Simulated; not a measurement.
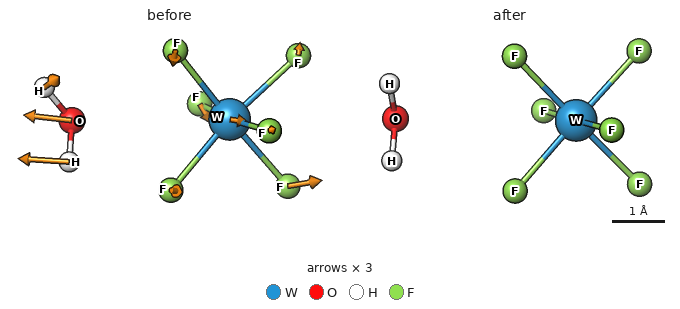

The structure of WH$_{2}$OF$_{6}$ before (left) and after (right) a relaxation, at one scale. The orange arrows give the displacements, 3 times their true length.

A ball-and-stick model, seen face on.

The run was meant to prepare an end point of a later path (reaction) calculation, from a guessed geometry; whether the relaxed structure still is that end point isn't judged here.

Computed with RKS PBE-D4/def2-SVP.

The input:
```yaml
crystal:
  periodic: [false, false, false]
  atoms:
    - { symbol: W, position_ang: [0.31274, 0.272086, -0.368838] }
    - { symbol: O, position_ang: [-0.159824, -0.316924, 2.683648] }
    - { symbol: H, position_ang: [-1.040714, -0.089501, 3.038796] }
    - { symbol: F, position_ang: [1.996726, 0.103028, -1.152914] }
    - { symbol: F, position_ang: [0.115716, 1.939559, -1.190396] }
    - { symbol: F, position_ang: [-1.405525, 0.473518, 0.325641] }
    - { symbol: F, position_ang: [0.493228, -1.463974, 0.254745] }
    - { symbol: F, position_ang: [-0.419742, -0.431084, -1.932587] }
    - { symbol: F, position_ang: [1.160423, 1.173468, 1.021284] }
    - { symbol: H, position_ang: [0.374871, 0.493425, 2.874022] }
basis:
  gaussian: { orbitals: def2-SVP }
hamiltonian:
  xc: pbe
  dispersion: d4
relax:
  f_tol: 0.03
  max_steps: 50
```

Command:
```bash
dft run input.yaml --threads 4 --pin off --max-ram 5120MiB --backend cpu --events-out ev --progress --plain --runs-dir out
```

Summarise the run.

Answer. H10 moves most after the best rigid fit: 0.35 Å. By element the largest moves are H 0.35 Å, O 0.33 Å, F 0.25 Å, W 0.13 Å. Some distances before and after: W1–O2 3.145 → 3.593 Å, O2–H10 0.989 → 0.975 Å. Bond angles that change, for instance: F7–W1–F9 99.1° → 92.2°, F8–W1–F9 171.1° → 177.9°, F5–W1–F7 173.5° → 178.2°. Over 8 geometry steps the energy falls by 0.069 eV. The largest force component goes from 0.55 to 0.0025 eV/Å. Cost: 12 s on 4 threads of Intel(R) Xeon(R) Platinum 8488C (Sapphire Rapids), on a shared host, peak memory 0.22 GiB.
